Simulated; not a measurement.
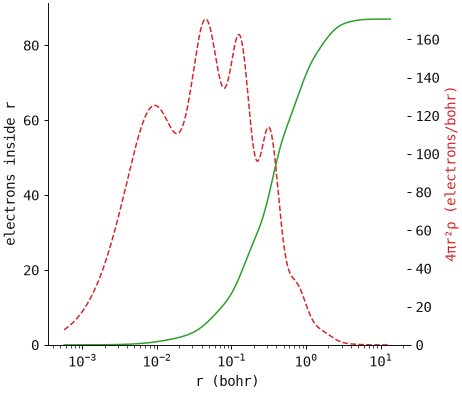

System: the Ra⁺ ion, configuration [Rn] 7s1 (high spin). The calculation used the in-house radial solver at this level: scalar-relativistic Kohn-Sham, BLYP, spin-polarised, spherical densities, finite nucleus.

The plot shows the number of electrons inside radius r (solid) and the radial density 4πr²ρ (dashed).

Question: What does the plot show?

Answer: The count levels off at 87 electrons. Half of them lie within 0.349 bohr, 90 % within 1.43 bohr and 99 % within 3.63 bohr. The radial density has minima at 0.0185, 0.0798 and 0.224 bohr, where the count stands at 1.8, 10.9 and 30.1; these part the shells that the density resolves.

Time and hardware: the run behind this needed 0.27 s on one thread (processor not recorded).
